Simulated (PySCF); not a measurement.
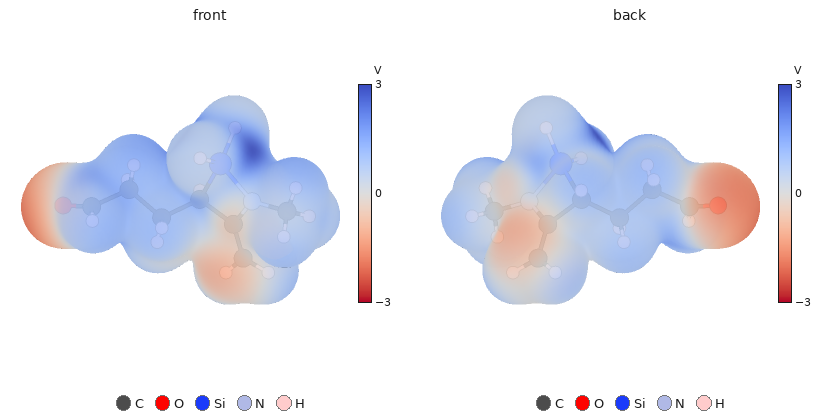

The picture shows: C7H13NOSi. The electrostatic potential painted on the density surface at 0.004 e/bohr³, seen from the front and from behind; red is negative and blue positive.

Geometry: GFN2-xTB.

The calculation used PBE0/pcSseg-1, SCF density, gas phase, non-relativistic (PySCF).

```xyz
23

C    -1.6641   -1.8310   -0.3686
C    -1.2454   -0.6441    0.0356
C     0.0446   -0.2247    0.7104
C     1.2946   -0.5322   -0.1020
C     2.5440    0.0587    0.5531
C     3.7667   -0.1590   -0.2859
O     4.8181   -0.5797    0.1055
Si   -0.6526    1.5643    0.6821
N    -1.8839    0.5939   -0.0557
C    -3.1910    0.7820   -0.6161
H    -2.6166   -1.9740   -0.8471
H    -1.0560   -2.7059   -0.2272
H     0.1396   -0.6771    1.6991
H     1.4140   -1.6149   -0.1945
H     1.1817   -0.1251   -1.1096
H     2.7024   -0.3669    1.5455
H     2.4072    1.1394    0.6606
H     3.6226    0.1111   -1.3522
H    -1.0091    2.1812    1.9594
H    -0.0162    2.5261   -0.2205
H    -3.4659    1.8312   -0.5292
H    -3.9322    0.1756   -0.0871
H    -3.2072    0.4981   -1.6728
```

Q: Which sites attract a positive test charge, and which a negative one?

A: A positive charge is drawn to the negative regions and a negative charge to the positive ones. The most negative region (about −1.8 V) lies over O7, the most positive (about +2.7 V) over Si8. O7 is a likely acceptor of a hydrogen bond.

Q: What dipole moment does the calculation give?

A: Its dipole moment is 3.68 D.

Time and hardware: the PBE0/pcSseg-1 NMR shielding run behind this (23 atoms in its input) needed 91 s of wall time on one thread of Arm Neoverse V1, with a peak memory of 1.1 GiB. The host was shared with other jobs, which can slow a run.
